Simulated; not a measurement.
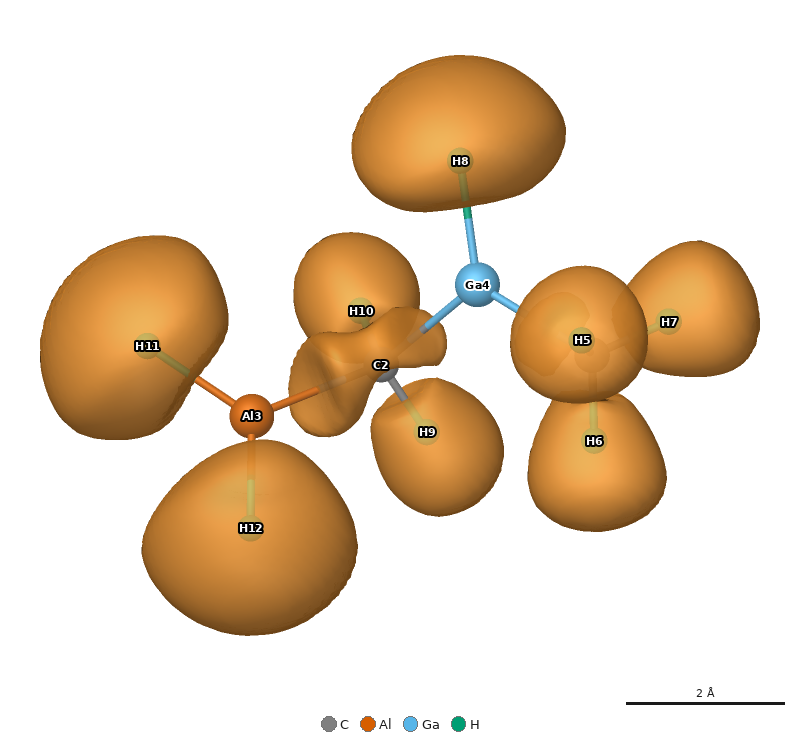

*C2H8AlGa (SMILES [CH3][GaH][CH2][AlH2]). Isosurface of the electron localisation function at 0.8 (orange), seen at a tilt. Only the valence region is drawn (cores and ρ < 0.01 e/Å³ removed).*

Geometry: B3LYP/6-31G*.

These are results of an electronic-structure code, isolated molecule in a Gaussian basis; Kohn-Sham density functional theory, functional PBE0, not measurements.

```xyz
12

C     0.1956    1.3996    2.4544
C    -1.0917    1.8967   -0.7302
Al   -0.1407    0.8775   -2.0930
Ga   -1.1773    1.0522    1.0626
H     0.6587    0.4546    2.7636
H     0.9797    2.0802    2.1102
H    -0.2789    1.8314    3.3439
H    -2.3803    0.0592    1.3688
H    -0.5949    2.8666   -0.5959
H    -2.1313    2.0408   -1.0520
H    -0.9177   -0.1608   -3.0184
H     1.4344    1.0493   -2.2650
```

**What do the ELF domains correspond to?**

The surface consists of eight regions around hydrogen nuclei, one lobe of the valence shell of C pointing towards Al (polar bonds) and one lobe of the valence shell of C pointing towards Ga (polar bonds).

Values along some short contacts:
C–Al (1.95 Å): the ELF peaks at about 0.95 between the atoms; a shared but strongly polarised pair. C–Ga (1.98 Å): the ELF peaks at about 0.90 in the valence shell of C, 0.7 Å from its nucleus, and is about 0.50 at the midpoint.

Cost: the run behind this (12 atoms in its input) needed 12 s (wall time) on 2 threads of Intel Xeon Platinum 8375C (Ice Lake). Launch command: `dft run input.yaml --threads 2 --pin off --max-ram 4350MiB --events-out events.jsonl --progress --plain --runs-dir runs`. The host was shared, so the time is rough. The program was a development build.
